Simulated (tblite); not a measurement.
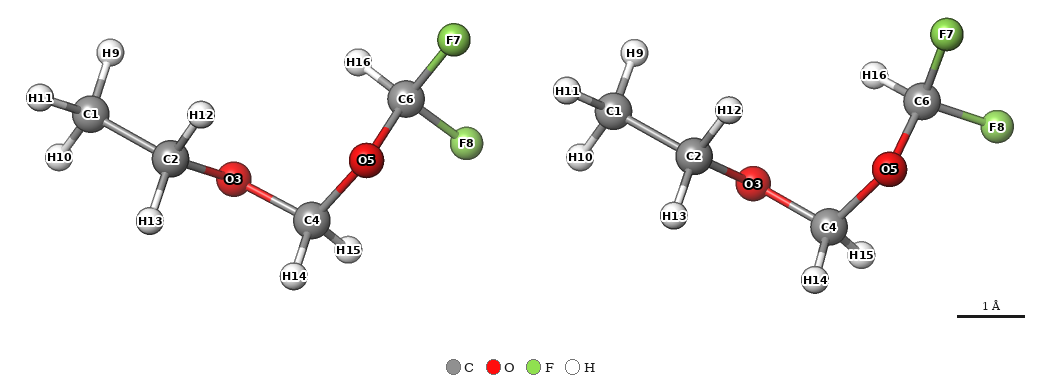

Two geometries of C₄H₈F₂O₂, drawn at one scale. One is the start of a relaxation, the other its converged end. A ball-and-stick model, seen face on.

Theory: GFN2-xTB geometry optimisation, gas phase in tblite. 

Question: Which geometry has the lower energy?

Answer: The right one is the relaxed one. F7 moves most after the best rigid fit: 0.43 Å. By element the largest moves are F 0.43 Å, H 0.22 Å, O 0.17 Å, C 0.12 Å. Some distances before and after: O5–C6 1.416 → 1.352 Å, O3–C4 1.407 → 1.374 Å, C6–H16 1.086 → 1.106 Å, C1–C2 1.498 → 1.518 Å. Among the angles between lasting bonds that change: C4–O5–C6 108.9° → 114.4°, F8–C6–H16 111.8° → 107.4°, O5–C4–H14 107.8° → 103.6°. Groups turn about O5–C6 by about 20°. The energy falls by 16.2 kJ/mol in 73 geometry steps.

Cost: the GFN2-xTB geometry optimisation behind this (16 atoms in its input) took 0.38 s of wall time on one thread of Arm Neoverse V1, with a peak memory of 0.18 GiB. The host was shared, so the time is rough.
